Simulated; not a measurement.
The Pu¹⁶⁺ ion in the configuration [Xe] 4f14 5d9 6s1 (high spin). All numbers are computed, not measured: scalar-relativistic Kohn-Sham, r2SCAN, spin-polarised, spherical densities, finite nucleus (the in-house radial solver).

Wanted: the number of electrons inside radius r (solid) and the radial density 4πr²ρ (dashed).

The count levels off at 78 electrons. Half of them lie within 0.276 bohr, 90 % within 0.791 bohr and 99 % within 1.30 bohr. The radial density has minima at 0.0167, 0.0726 and 0.202 bohr, where the count stands at 1.8, 10.8 and 30.1; these part the shells that the density resolves.

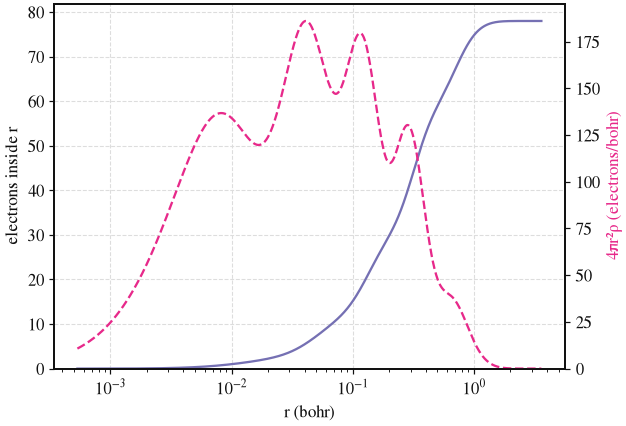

Timing: the run behind this took 0.17 s of wall time on one thread (processor not recorded).
